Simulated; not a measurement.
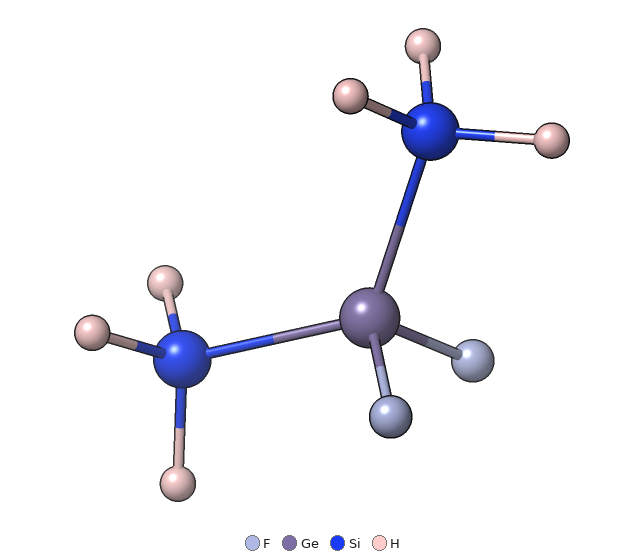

Starting geometry of the run.

Input file:

```yaml
crystal:
  periodic: [false, false, false]
  atoms:
    - {symbol: F, position_ang: [0.564050, -2.149425, -0.507742]}
    - {symbol: Ge, position_ang: [0.204174, -0.644539, 0.298968]}
    - {symbol: F, position_ang: [0.431275, -1.032554, 1.985039]}
    - {symbol: Si, position_ang: [-2.138817, -0.243781, -0.005575]}
    - {symbol: Si, position_ang: [1.947491, 0.888711, -0.295079]}
    - {symbol: H, position_ang: [-2.509872, 0.973078, 0.760184]}
    - {symbol: H, position_ang: [-2.392197, -0.020526, -1.451521]}
    - {symbol: H, position_ang: [-2.896541, -1.420987, 0.482988]}
    - {symbol: H, position_ang: [1.741705, 2.149072, 0.462508]}
    - {symbol: H, position_ang: [3.257938, 0.282785, 0.042915]}
    - {symbol: H, position_ang: [1.856093, 1.161066, -1.751886]}
basis:
  gaussian: {orbitals: def2-SVP}
hamiltonian: {xc: {name: r2SCAN}}
md: {timestep: 0.5 fs, n_steps: 50, ensemble: nvt_langevin, temperature: 500, initial_velocities: maxwell_boltzmann, friction: 0.01, seed: 447}
```

It was started with:

```sh
dft run in.yaml --threads 4 --pin off --events-out ev --progress --plain --max-ram 11315MiB
```

Output (its end):

```
mean field -77786.34592155 eV, -2858.5954871380 hartree, gradient 1.1e-5 eV, S^2 0.000000; 1 other end points of the search recorded, 0 dependent functions left out
the calculation of the forces begins
reference -77786.34593316 eV, -2858.5954875645 hartree; 42, 42 occupied and 84, 84 virtual orbitals, 1387 factors
md step    50: t =    25.00 fs  T =   364.1 K  F+E_penalty+E_count = -77786.34592155 eV  E_kin = 0.517701 eV  (28 SCF iters)
Total energy: -77786.34593316 eV, -2858.5954875645 hartree
Atom 0 at     0.727074    -2.148017    -0.456299 Å, force    -0.099204     0.398910     0.444565 eV/Å
Atom 1 at     0.172958    -0.660676     0.332701 Å, force     0.359312     0.112929    -0.826951 eV/Å
Atom 2 at     0.278159    -0.891164     2.055463 Å, force     0.210301    -0.174375     0.139649 eV/Å
Atom 3 at    -2.174652    -0.437555    -0.108279 Å, force    -0.399830     1.082073     0.823157 eV/Å
Atom 4 at     1.947685     0.989056    -0.325925 Å, force     0.201901    -0.739329     0.698186 eV/Å
Atom 5 at    -2.516531     0.868510     0.680353 Å, force     0.107926    -0.946835    -0.348074 eV/Å
Atom 6 at    -2.299477    -0.017463    -1.506533 Å, force    -0.031780    -0.020969    -0.602180 eV/Å
Atom 7 at    -3.171580    -1.537022     0.189585 Å, force     0.481583     0.191328     0.049686 eV/Å
Atom 8 at     2.025137     2.146445     0.664949 Å, force    -0.233014    -0.276289    -0.584386 eV/Å
Atom 9 at     3.223817     0.183488    -0.109877 Å, force    -0.440182     0.219510    -0.100258 eV/Å
Atom 10 at     1.879986     1.325574    -1.789744 Å, force    -0.157014     0.153048     0.306606 eV/Å
Dipole moment:    -0.157081     0.440032    -0.255673 e Å
```

The run converged.

A run of the calculation behind this (11 atoms in its input) needed 2.7 min (wall time) on 4 threads of Arm Neoverse V1. The host was shared with other jobs. The program was a development build.
